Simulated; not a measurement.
Molecular dynamics, with input and output: BH4SF (part 1 of 4)

- system: BH4SF
- method: RKS PBE0/def2-SVP

It belongs to a series of runs on one base structure; here: dynamics from the highest image of the converged band. Figures and captions count atoms from 1; the log counts them from 0 in places.

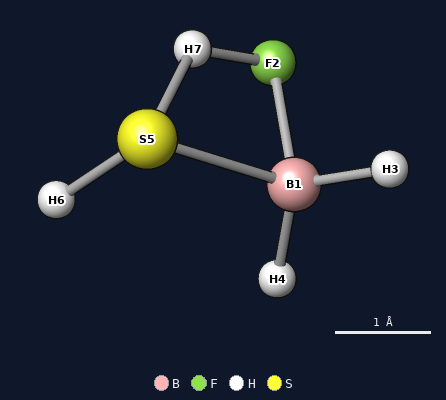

Fig. 1: The input geometry (ball-and-stick view, seen at a tilt; atoms are numbered from 1 in the order of the input). Bond lengths as drawn: B–F 1.59 Å, B–H 1.20 Å, B–S 1.97 Å, F–H 1.15 Å and H–S 1.35 to 1.65 Å.

Input file:
```yaml
crystal:
  periodic: [false, false, false]
  atoms:
    - { symbol: B, position_ang: [0.108866, -0.300033, -0.030389] }
    - { symbol: F, position_ang: [-0.169185, 0.042489, 1.500154] }
    - { symbol: H, position_ang: [1.197597, 0.124136, -0.322797] }
    - { symbol: H, position_ang: [-0.868971, -0.031185, -0.6791] }
    - { symbol: S, position_ang: [0.26302, -2.216257, 0.382496] }
    - { symbol: H, position_ang: [-1.04086, -2.549009, 0.25063] }
    - { symbol: H, position_ang: [-0.017967, -1.09964, 1.566208] }
basis:
  gaussian: { orbitals: def2-SVP }
hamiltonian:
  xc: pbe0
md:
  timestep: 0.5
  n_steps: 200
  ensemble: nve
  temperature: 100.0
  initial_velocities: maxwell_boltzmann
  seed: 8767
```

Launch command:
```bash
dft run input.yaml --threads 1 --pin off --max-ram 2048MiB --backend cpu --events-out ev --progress --plain --runs-dir out
```

Log:
```
Engine: dft, x86_64-unknown-linux-gnu
Functional definition: PBE0
  parameter a = 0.25
  parameter kappa = 0.804
  parameter beta = 0.06672455060314922
  exchange = (1 - a)*pbe_x(kappa = kappa, mu = beta*pi^2/3) + a*exact_x
  correlation = pbe_c(beta = beta)
703 factors; integrals over basis functions are off by at most 3.4e-4 eV
mean field evaluation 1: about -14278.9563 eV, gradient 2.2e1 eV
mean field evaluation 2: about -14278.7989 eV, gradient 2.7e1 eV
mean field evaluation 4: about -14280.1564 eV, gradient 1.1e0 eV
mean field evaluation 8: about -14280.1935 eV, gradient 2.6e-2 eV
mean field -14280.19350641 eV, -524.7874318976 hartree, gradient 2.6e-5 eV, S^2 0.000000; 0 other end points of the search recorded, 0 dependent functions left out
the calculation of the forces begins
reference -14280.19352718 eV, -524.7874326611 hartree; 17, 17 occupied and 49, 49 virtual orbitals, 703 factors
md step     0: t =     0.00 fs  T =   100.0 K  F+E_penalty+E_count = -14280.19350641 eV  E_kin = 0.064630 eV  conserved = -14280.12887641 eV  (23 SCF iters)
these checks for a lower state are left out or cut short: starts, cluster_reference, orbital_swaps, neighbouring_geometries, increment
703 factors; integrals over basis functions are off by at most 3.4e-4 eV
mean field evaluation 16: about -14280.1585 eV, gradient 1.3e-3 eV
mean field -14280.19279302 eV, -524.7874056810 hartree, gradient 1.1e-5 eV, S^2 0.000000; 0 other end points of the search recorded, 0 dependent functions left out
the calculation of the forces begins
reference -14280.19281379 eV, -524.7874064445 hartree; 17, 17 occupied and 49, 49 virtual orbitals, 703 factors
md step     1: t =     0.50 fs  T =    98.9 K  F+E_penalty+E_count = -14280.19279302 eV  E_kin = 0.063920 eV  conserved = -14280.12887312 eV  (31 SCF iters)
[... from here on the SCF iterations and repeated set-up lines of each step are left out, up to the last step ...]
md step     2: t =     1.00 fs  T =    95.8 K  F+E_penalty+E_count = -14280.19078225 eV  E_kin = 0.061918 eV  conserved = -14280.12886401 eV  (31 SCF iters)
md step     3: t =     1.50 fs  T =    90.9 K  F+E_penalty+E_count = -14280.18762353 eV  E_kin = 0.058774 eV  conserved = -14280.12884972 eV  (31 SCF iters)
md step     4: t =     2.00 fs  T =    84.7 K  F+E_penalty+E_count = -14280.18354468 eV  E_kin = 0.054712 eV  conserved = -14280.12883223 eV  (31 SCF iters)
md step     5: t =     2.50 fs  T =    77.4 K  F+E_penalty+E_count = -14280.17882287 eV  E_kin = 0.050009 eV  conserved = -14280.12881362 eV  (24 SCF iters)
md step     6: t =     3.00 fs  T =    69.6 K  F+E_penalty+E_count = -14280.17375328 eV  E_kin = 0.044958 eV  conserved = -14280.12879571 eV  (24 SCF iters)
md step     7: t =     3.50 fs  T =    61.6 K  F+E_penalty+E_count = -14280.16862036 eV  E_kin = 0.039841 eV  conserved = -14280.12877984 eV  (24 SCF iters)
md step     8: t =     4.00 fs  T =    54.0 K  F+E_penalty+E_count = -14280.16367662 eV  E_kin = 0.034910 eV  conserved = -14280.12876671 eV  (23 SCF iters)
md step     9: t =     4.50 fs  T =    47.0 K  F+E_penalty+E_count = -14280.15913158 eV  E_kin = 0.030375 eV  conserved = -14280.12875637 eV  (23 SCF iters)
md step    10: t =     5.00 fs  T =    40.9 K  F+E_penalty+E_count = -14280.15515068 eV  E_kin = 0.026402 eV  conserved = -14280.12874844 eV  (23 SCF iters)
md step    11: t =     5.50 fs  T =    35.8 K  F+E_penalty+E_count = -14280.15186109 eV  E_kin = 0.023119 eV  conserved = -14280.12874237 eV  (23 SCF iters)
md step    12: t =     6.00 fs  T =    31.9 K  F+E_penalty+E_count = -14280.14936035 eV  E_kin = 0.020623 eV  conserved = -14280.12873768 eV  (23 SCF iters)
md step    13: t =     6.50 fs  T =    29.4 K  F+E_penalty+E_count = -14280.14772387 eV  E_kin = 0.018989 eV  conserved = -14280.12873445 eV  (23 SCF iters)
md step    14: t =     7.00 fs  T =    28.3 K  F+E_penalty+E_count = -14280.14700713 eV  E_kin = 0.018275 eV  conserved = -14280.12873229 eV  (23 SCF iters)
md step    15: t =     7.50 fs  T =    28.6 K  F+E_penalty+E_count = -14280.14724564 eV  E_kin = 0.018514 eV  conserved = -14280.12873180 eV  (23 SCF iters)
md step    16: t =     8.00 fs  T =    30.5 K  F+E_penalty+E_count = -14280.14844871 eV  E_kin = 0.019715 eV  conserved = -14280.12873338 eV  (23 SCF iters)
md step    17: t =     8.50 fs  T =    33.8 K  F+E_penalty+E_count = -14280.15059334 eV  E_kin = 0.021856 eV  conserved = -14280.12873736 eV  (23 SCF iters)
md step    18: t =     9.00 fs  T =    38.5 K  F+E_penalty+E_count = -14280.15361940 eV  E_kin = 0.024876 eV  conserved = -14280.12874383 eV  (25 SCF iters)
md step    19: t =     9.50 fs  T =    44.4 K  F+E_penalty+E_count = -14280.15742901 eV  E_kin = 0.028677 eV  conserved = -14280.12875235 eV  (23 SCF iters)
md step    20: t =    10.00 fs  T =    51.3 K  F+E_penalty+E_count = -14280.16189226 eV  E_kin = 0.033130 eV  conserved = -14280.12876235 eV  (23 SCF iters)
md step    21: t =    10.50 fs  T =    58.9 K  F+E_penalty+E_count = -14280.16685844 eV  E_kin = 0.038086 eV  conserved = -14280.12877250 eV  (23 SCF iters)
md step    22: t =    11.00 fs  T =    67.1 K  F+E_penalty+E_count = -14280.17217427 eV  E_kin = 0.043393 eV  conserved = -14280.12878163 eV  (24 SCF iters)
md step    23: t =    11.50 fs  T =    75.7 K  F+E_penalty+E_count = -14280.17770434 eV  E_kin = 0.048916 eV  conserved = -14280.12878838 eV  (24 SCF iters)
md step    24: t =    12.00 fs  T =    84.4 K  F+E_penalty+E_count = -14280.18335257 eV  E_kin = 0.054561 eV  conserved = -14280.12879162 eV  (24 SCF iters)
md step    25: t =    12.50 fs  T =    93.3 K  F+E_penalty+E_count = -14280.18908029 eV  E_kin = 0.060290 eV  conserved = -14280.12879064 eV  (31 SCF iters)
md step    26: t =    13.00 fs  T =   102.3 K  F+E_penalty+E_count = -14280.19491762 eV  E_kin = 0.066132 eV  conserved = -14280.12878556 eV  (31 SCF iters)
md step    27: t =    13.50 fs  T =   111.7 K  F+E_penalty+E_count = -14280.20096409 eV  E_kin = 0.072188 eV  conserved = -14280.12877647 eV  (31 SCF iters)
md step    28: t =    14.00 fs  T =   121.6 K  F+E_penalty+E_count = -14280.20738089 eV  E_kin = 0.078616 eV  conserved = -14280.12876456 eV  (31 SCF iters)
md step    29: t =    14.50 fs  T =   132.5 K  F+E_penalty+E_count = -14280.21437252 eV  E_kin = 0.085621 eV  conserved = -14280.12875172 eV  (31 SCF iters)
md step    30: t =    15.00 fs  T =   144.6 K  F+E_penalty+E_count = -14280.22216206 eV  E_kin = 0.093423 eV  conserved = -14280.12873928 eV  (31 SCF iters)
md step    31: t =    15.50 fs  T =   158.2 K  F+E_penalty+E_count = -14280.23096759 eV  E_kin = 0.102239 eV  conserved = -14280.12872845 eV  (31 SCF iters)
md step    32: t =    16.00 fs  T =   173.7 K  F+E_penalty+E_count = -14280.24098276 eV  E_kin = 0.112263 eV  conserved = -14280.12871983 eV  (31 SCF iters)
md step    33: t =    16.50 fs  T =   191.3 K  F+E_penalty+E_count = -14280.25236685 eV  E_kin = 0.123653 eV  conserved = -14280.12871342 eV  (31 SCF iters)
md step    34: t =    17.00 fs  T =   211.3 K  F+E_penalty+E_count = -14280.26524505 eV  E_kin = 0.136537 eV  conserved = -14280.12870842 eV  (31 SCF iters)
md step    35: t =    17.50 fs  T =   233.7 K  F+E_penalty+E_count = -14280.27971866 eV  E_kin = 0.151014 eV  conserved = -14280.12870422 eV  (31 SCF iters)
md step    36: t =    18.00 fs  T =   258.7 K  F+E_penalty+E_count = -14280.29587847 eV  E_kin = 0.167179 eV  conserved = -14280.12869986 eV  (25 SCF iters)
md step    37: t =    18.50 fs  T =   286.4 K  F+E_penalty+E_count = -14280.31381877 eV  E_kin = 0.185124 eV  conserved = -14280.12869484 eV  (31 SCF iters)
md step    38: t =    19.00 fs  T =   317.1 K  F+E_penalty+E_count = -14280.33364493 eV  E_kin = 0.204956 eV  conserved = -14280.12868936 eV  (30 SCF iters)
md step    39: t =    19.50 fs  T =   350.9 K  F+E_penalty+E_count = -14280.35547180 eV  E_kin = 0.226788 eV  conserved = -14280.12868423 eV  (30 SCF iters)
md step    40: t =    20.00 fs  T =   387.9 K  F+E_penalty+E_count = -14280.37941195 eV  E_kin = 0.250731 eV  conserved = -14280.12868084 eV  (30 SCF iters)
md step    41: t =    20.50 fs  T =   428.4 K  F+E_penalty+E_count = -14280.40555493 eV  E_kin = 0.276874 eV  conserved = -14280.12868101 eV  (30 SCF iters)
md step    42: t =    21.00 fs  T =   472.3 K  F+E_penalty+E_count = -14280.43394026 eV  E_kin = 0.305254 eV  conserved = -14280.12868669 eV  (30 SCF iters)
md step    43: t =    21.50 fs  T =   519.6 K  F+E_penalty+E_count = -14280.46452854 eV  E_kin = 0.335829 eV  conserved = -14280.12869949 eV  (30 SCF iters)
md step    44: t =    22.00 fs  T =   570.1 K  F+E_penalty+E_count = -14280.49717669 eV  E_kin = 0.368456 eV  conserved = -14280.12872067 eV  (30 SCF iters)
md step    45: t =    22.50 fs  T =   623.3 K  F+E_penalty+E_count = -14280.53162014 eV  E_kin = 0.402870 eV  conserved = -14280.12875057 eV  (30 SCF iters)
md step    46: t =    23.00 fs  T =   678.8 K  F+E_penalty+E_count = -14280.56746541 eV  E_kin = 0.438676 eV  conserved = -14280.12878915 eV  (30 SCF iters)
md step    47: t =    23.50 fs  T =   735.5 K  F+E_penalty+E_count = -14280.60419095 eV  E_kin = 0.475355 eV  conserved = -14280.12883592 eV  (30 SCF iters)
md step    48: t =    24.00 fs  T =   792.6 K  F+E_penalty+E_count = -14280.64115733 eV  E_kin = 0.512268 eV  conserved = -14280.12888960 eV  (29 SCF iters)
md step    49: t =    24.50 fs  T =   849.0 K  F+E_penalty+E_count = -14280.67762754 eV  E_kin = 0.548679 eV  conserved = -14280.12894861 eV  (30 SCF iters)
md step    50: t =    25.00 fs  T =   903.3 K  F+E_penalty+E_count = -14280.71279231 eV  E_kin = 0.583782 eV  conserved = -14280.12901074 eV  (30 SCF iters)
md step    51: t =    25.50 fs  T =   954.2 K  F+E_penalty+E_count = -14280.74580159 eV  E_kin = 0.616727 eV  conserved = -14280.12907468 eV  (30 SCF iters)
md step    52: t =    26.00 fs  T =  1000.6 K  F+E_penalty+E_count = -14280.77579747 eV  E_kin = 0.646660 eV  conserved = -14280.12913712 eV  (29 SCF iters)
md step    53: t =    26.50 fs  T =  1040.9 K  F+E_penalty+E_count = -14280.80195838 eV  E_kin = 0.672763 eV  conserved = -14280.12919533 eV  (24 SCF iters)
md step    54: t =    27.00 fs  T =  1074.3 K  F+E_penalty+E_count = -14280.82354318 eV  E_kin = 0.694297 eV  conserved = -14280.12924579 eV  (29 SCF iters)
md step    55: t =    27.50 fs  T =  1099.6 K  F+E_penalty+E_count = -14280.83994307 eV  E_kin = 0.710659 eV  conserved = -14280.12928420 eV  (29 SCF iters)
md step    56: t =    28.00 fs  T =  1116.3 K  F+E_penalty+E_count = -14280.85074177 eV  E_kin = 0.721435 eV  conserved = -14280.12930655 eV  (28 SCF iters)
md step    57: t =    28.50 fs  T =  1124.0 K  F+E_penalty+E_count = -14280.85577148 eV  E_kin = 0.726461 eV  conserved = -14280.12931021 eV  (28 SCF iters)
md step    58: t =    29.00 fs  T =  1123.1 K  F+E_penalty+E_count = -14280.85515243 eV  E_kin = 0.725860 eV  conserved = -14280.12929263 eV  (29 SCF iters)
md step    59: t =    29.50 fs  T =  1114.1 K  F+E_penalty+E_count = -14280.84932078 eV  E_kin = 0.720068 eV  conserved = -14280.12925303 eV  (28 SCF iters)
md step    60: t =    30.00 fs  T =  1098.3 K  F+E_penalty+E_count = -14280.83903332 eV  E_kin = 0.709840 eV  conserved = -14280.12919342 eV  (28 SCF iters)
md step    61: t =    30.50 fs  T =  1077.2 K  F+E_penalty+E_count = -14280.82533306 eV  E_kin = 0.696215 eV  conserved = -14280.12911853 eV  (29 SCF iters)
md step    62: t =    31.00 fs  T =  1052.8 K  F+E_penalty+E_count = -14280.80947750 eV  E_kin = 0.680444 eV  conserved = -14280.12903391 eV  (29 SCF iters)
md step    63: t =    31.50 fs  T =  1027.2 K  F+E_penalty+E_count = -14280.79284847 eV  E_kin = 0.663903 eV  conserved = -14280.12894597 eV  (28 SCF iters)
md step    64: t =    32.00 fs  T =  1002.6 K  F+E_penalty+E_count = -14280.77684714 eV  E_kin = 0.647985 eV  conserved = -14280.12886264 eV  (29 SCF iters)
md step    65: t =    32.50 fs  T =   980.9 K  F+E_penalty+E_count = -14280.76277202 eV  E_kin = 0.633980 eV  conserved = -14280.12879182 eV  (29 SCF iters)
md step    66: t =    33.00 fs  T =   963.9 K  F+E_penalty+E_count = -14280.75169981 eV  E_kin = 0.622960 eV  conserved = -14280.12873932 eV  (29 SCF iters)
md step    67: t =    33.50 fs  T =   952.6 K  F+E_penalty+E_count = -14280.74439403 eV  E_kin = 0.615685 eV  conserved = -14280.12870896 eV  (28 SCF iters)
md step    68: t =    34.00 fs  T =   947.8 K  F+E_penalty+E_count = -14280.74124610 eV  E_kin = 0.612544 eV  conserved = -14280.12870240 eV  (29 SCF iters)
md step    69: t =    34.50 fs  T =   949.3 K  F+E_penalty+E_count = -14280.74225333 eV  E_kin = 0.613535 eV  conserved = -14280.12871831 eV  (28 SCF iters)
md step    70: t =    35.00 fs  T =   956.7 K  F+E_penalty+E_count = -14280.74704322 eV  E_kin = 0.618291 eV  conserved = -14280.12875269 eV  (23 SCF iters)
md step    71: t =    35.50 fs  T =   968.8 K  F+E_penalty+E_count = -14280.75494115 eV  E_kin = 0.626142 eV  conserved = -14280.12879934 eV  (28 SCF iters)
md step    72: t =    36.00 fs  T =   984.4 K  F+E_penalty+E_count = -14280.76506967 eV  E_kin = 0.636218 eV  conserved = -14280.12885130 eV  (27 SCF iters)
md step    73: t =    36.50 fs  T =  1001.9 K  F+E_penalty+E_count = -14280.77646119 eV  E_kin = 0.647560 eV  conserved = -14280.12890152 eV  (27 SCF iters)
md step    74: t =    37.00 fs  T =  1020.0 K  F+E_penalty+E_count = -14280.78816949 eV  E_kin = 0.659224 eV  conserved = -14280.12894537 eV  (28 SCF iters)
md step    75: t =    37.50 fs  T =  1037.3 K  F+E_penalty+E_count = -14280.79935739 eV  E_kin = 0.670379 eV  conserved = -14280.12897885 eV  (28 SCF iters)
md step    76: t =    38.00 fs  T =  1052.7 K  F+E_penalty+E_count = -14280.80935657 eV  E_kin = 0.680356 eV  conserved = -14280.12900092 eV  (28 SCF iters)
md step    77: t =    38.50 fs  T =  1065.6 K  F+E_penalty+E_count = -14280.81768714 eV  E_kin = 0.688675 eV  conserved = -14280.12901254 eV  (28 SCF iters)
md step    78: t =    39.00 fs  T =  1075.4 K  F+E_penalty+E_count = -14280.82404571 eV  E_kin = 0.695029 eV  conserved = -14280.12901716 eV  (28 SCF iters)
md step    79: t =    39.50 fs  T =  1081.9 K  F+E_penalty+E_count = -14280.82827148 eV  E_kin = 0.699251 eV  conserved = -14280.12902044 eV  (27 SCF iters)
md step    80: t =    40.00 fs  T =  1085.1 K  F+E_penalty+E_count = -14280.83029376 eV  E_kin = 0.701276 eV  conserved = -14280.12901735 eV  (28 SCF iters)
md step    81: t =    40.50 fs  T =  1084.8 K  F+E_penalty+E_count = -14280.83012017 eV  E_kin = 0.701108 eV  conserved = -14280.12901235 eV  (27 SCF iters)
md step    82: t =    41.00 fs  T =  1081.2 K  F+E_penalty+E_count = -14280.82780618 eV  E_kin = 0.698801 eV  conserved = -14280.12900496 eV  (28 SCF iters)
md step    83: t =    41.50 fs  T =  1074.5 K  F+E_penalty+E_count = -14280.82346069 eV  E_kin = 0.694466 eV  conserved = -14280.12899443 eV  (27 SCF iters)
md step    84: t =    42.00 fs  T =  1065.0 K  F+E_penalty+E_count = -14280.81725818 eV  E_kin = 0.688279 eV  conserved = -14280.12897917 eV  (28 SCF iters)
md step    85: t =    42.50 fs  T =  1052.9 K  F+E_penalty+E_count = -14280.80945605 eV  E_kin = 0.680498 eV  conserved = -14280.12895835 eV  (27 SCF iters)
md step    86: t =    43.00 fs  T =  1038.9 K  F+E_penalty+E_count = -14280.80040400 eV  E_kin = 0.671472 eV  conserved = -14280.12893196 eV  (28 SCF iters)
md step    87: t =    43.50 fs  T =  1023.7 K  F+E_penalty+E_count = -14280.79054027 eV  E_kin = 0.661639 eV  conserved = -14280.12890106 eV  (25 SCF iters)
md step    88: t =    44.00 fs  T =  1008.1 K  F+E_penalty+E_count = -14280.78037191 eV  E_kin = 0.651504 eV  conserved = -14280.12886769 eV  (28 SCF iters)
md step    89: t =    44.50 fs  T =   992.7 K  F+E_penalty+E_count = -14280.77044056 eV  E_kin = 0.641606 eV  conserved = -14280.12883450 eV  (28 SCF iters)
md step    90: t =    45.00 fs  T =   978.6 K  F+E_penalty+E_count = -14280.76127907 eV  E_kin = 0.632475 eV  conserved = -14280.12880425 eV  (27 SCF iters)
md step    91: t =    45.50 fs  T =   966.4 K  F+E_penalty+E_count = -14280.75336650 eV  E_kin = 0.624587 eV  conserved = -14280.12877958 eV  (27 SCF iters)
md step    92: t =    46.00 fs  T =   956.7 K  F+E_penalty+E_count = -14280.74708824 eV  E_kin = 0.618326 eV  conserved = -14280.12876210 eV  (28 SCF iters)
md step    93: t =    46.50 fs  T =   950.0 K  F+E_penalty+E_count = -14280.74271004 eV  E_kin = 0.613958 eV  conserved = -14280.12875243 eV  (27 SCF iters)
md step    94: t =    47.00 fs  T =   946.3 K  F+E_penalty+E_count = -14280.74036964 eV  E_kin = 0.611620 eV  conserved = -14280.12874995 eV  (28 SCF iters)
md step    95: t =    47.50 fs  T =   945.9 K  F+E_penalty+E_count = -14280.74008270 eV  E_kin = 0.611335 eV  conserved = -14280.12874723 eV  (27 SCF iters)
md step    96: t =    48.00 fs  T =   948.5 K  F+E_penalty+E_count = -14280.74179459 eV  E_kin = 0.613041 eV  conserved = -14280.12875316 eV  (27 SCF iters)
md step    97: t =    48.50 fs  T =   954.1 K  F+E_penalty+E_count = -14280.74538639 eV  E_kin = 0.616627 eV  conserved = -14280.12875943 eV  (28 SCF iters)
md step    98: t =    49.00 fs  T =   962.4 K  F+E_penalty+E_count = -14280.75073911 eV  E_kin = 0.621975 eV  conserved = -14280.12876444 eV  (28 SCF iters)
md step    99: t =    49.50 fs  T =   973.2 K  F+E_penalty+E_count = -14280.75775741 eV  E_kin = 0.628990 eV  conserved = -14280.12876744 eV  (28 SCF iters)
md step   100: t =    50.00 fs  T =   986.6 K  F+E_penalty+E_count = -14280.76637981 eV  E_kin = 0.637610 eV  conserved = -14280.12876969 eV  (28 SCF iters)
md step   101: t =    50.50 fs  T =  1002.3 K  F+E_penalty+E_count = -14280.77656136 eV  E_kin = 0.647788 eV  conserved = -14280.12877367 eV  (28 SCF iters)
md step   102: t =    51.00 fs  T =  1020.3 K  F+E_penalty+E_count = -14280.78823362 eV  E_kin = 0.659451 eV  conserved = -14280.12878264 eV  (28 SCF iters)
md step   103: t =    51.50 fs  T =  1040.5 K  F+E_penalty+E_count = -14280.80125208 eV  E_kin = 0.672452 eV  conserved = -14280.12879997 eV  (29 SCF iters)
md step   104: t =    52.00 fs  T =  1062.2 K  F+E_penalty+E_count = -14280.81534634 eV  E_kin = 0.686519 eV  conserved = -14280.12882734 eV  (29 SCF iters)
md step   105: t =    52.50 fs  T =  1085.0 K  F+E_penalty+E_count = -14280.83009202 eV  E_kin = 0.701228 eV  conserved = -14280.12886449 eV  (24 SCF iters)
md step   106: t =    53.00 fs  T =  1107.9 K  F+E_penalty+E_count = -14280.84491480 eV  E_kin = 0.716006 eV  conserved = -14280.12890892 eV  (28 SCF iters)
md step   107: t =    53.50 fs  T =  1129.8 K  F+E_penalty+E_count = -14280.85912950 eV  E_kin = 0.730173 eV  conserved = -14280.12895632 eV  (29 SCF iters)
```

The PBE0/def2-SVP dynamics run behind this (7 atoms in its input) needed 3.4 min of wall time on one thread of Intel Xeon 6975P-C (Granite Rapids), with a peak memory of 0.13 GiB. The host was shared, so the time is rough. The program was a development build.
